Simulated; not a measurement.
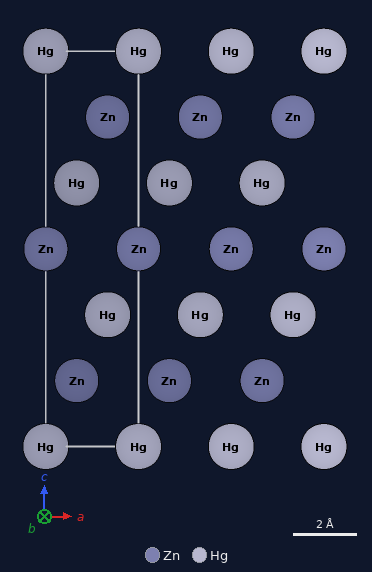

Crystalline ZnHg (a generated structure, set up in R-3m), before the relaxation. Style: spheres-only. Shown: the conventional cell (3 times the calculation's cell), repeated 3 × 1 × 1 with one cell outlined, along the b axis. Lengths and directions refer to the drawn axes.

Case: cell and atoms relaxed tightly for response.

Theory: DFT PBE, scalar-relativistic, plane waves, PAW.

Input
```yaml
crystal:
  lattice:
    - [1.7010558979, 0.9821050806, 4.1869119385]
    - [-1.7010558979, 0.9821050806, 4.1869119385]
    - [0.0, -1.9642101612, 4.1869119385]
  atoms:
    - { symbol: Zn, position: [0.5, 0.5, 0.5] }
    - { symbol: Hg, position: [0.0, 0.0, 0.0] }
basis:
  ecutwfc: 420
kpoints:
  mp_grid: { grid: [15, 15, 15] }
hamiltonian:
  xc: pbe
scf:
  occupations: { method: fermi_dirac, width: 0.15 }
output:
  forces: true
  stress: true
  eigenvalues: true
relax:
  adjacent_minimum: "off"
  f_tol: 0.001
  max_steps: 60
  cell: { stress_tol: 0.01 }
```

Question: Where does the relaxation end?

Answer: No atom moves by more than 0.005 Å relative to the cell. The volume changes by +0.4 %, with a = b 3.402 → 3.429 Å (+0.8 %), c 12.561 → 12.419 Å (−1.1 %). Near-neighbour distances that change, for instance: Zn1–Hg2 2.871 → 2.864 Å. The space group stays R-3m (No. 166). The energy falls by 0.2 meV per atom in 3 accepted moves (4 points after the start). All forces vanish by symmetry, so only the cell relaxes. The pressure goes from −0.05 to 0.00 GPa. The SCF was repeated once at an unchanged geometry on a basis and grid sized afresh for the cell, which shifted the energy by less than 0.05 meV per atom at most. The run took about 90 core-seconds on a shared host.

The structure at the end:

```xyz
2
Lattice="1.7146 0.9899 4.1396 -1.7146 0.9899 4.1396 0.0000 -1.9798 4.1396" Properties=species:S:1:pos:R:3 pbc="T T T"
Zn    0.0000    0.0000    6.2095
Hg    1.7146    0.9899    4.1396
```

The end point in the same view:

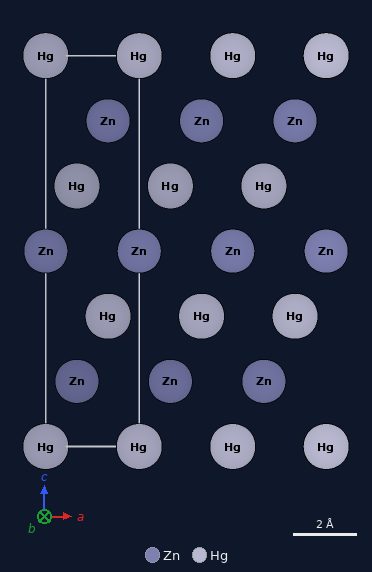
